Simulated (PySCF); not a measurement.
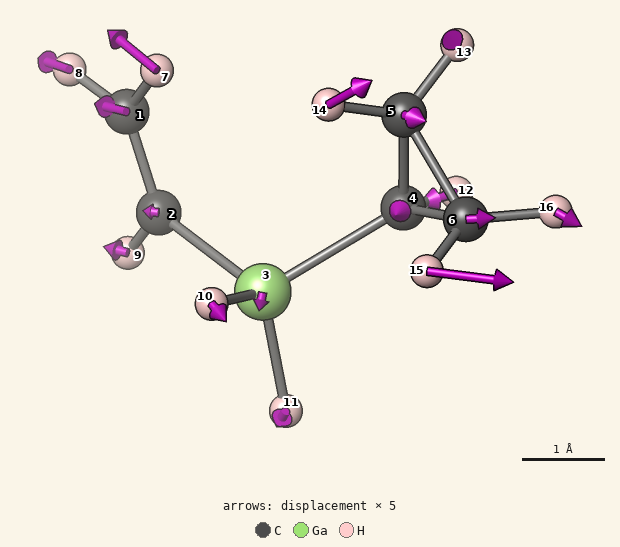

This is a relaxation of C$_{5}$H$_{10}$Ga (charge −1). The starting structure is drawn; purple arrows show the displacements, 5 times their true length. The two geometries are superimposed by the best rigid fit.

Style: ball-and-stick. Shown at a tilt.

The start comes from UFF.

Theory: PBE0-D3(BJ)/def2-SVP geometry optimisation, gas phase in PySCF. 

Atoms of which element are displaced furthest, and by how much?

Hydrogen: up to 0.22 Å, against 0.13 Å for carbon.

Describe the change and its energy.

The largest move after the best rigid fit is that of H15, 0.22 Å. Largest moves by element: H 0.22 Å, C 0.13 Å, Ga 0.05 Å. Some distances before and after: C2–Ga3 1.978 → 2.033 Å, C2–H9 1.085 → 1.105 Å, C5–C6 1.517 → 1.500 Å, Ga3–H10 1.610 → 1.626 Å. Among the angles between lasting bonds that change: H13–C5–H14 122.5° → 113.3°, Ga3–C4–H12 123.3° → 117.0°, Ga3–C4–C6 115.1° → 120.9°. The energy falls by 0.271 eV in 6 geometry steps.

Limits of the set-up: the basis has no diffuse functions, which an anion needs.

Time and hardware: the PBE0-D3(BJ)/def2-SVP geometry optimisation behind this (16 atoms in its input) took 97 s (wall time) on one thread (processor not recorded).
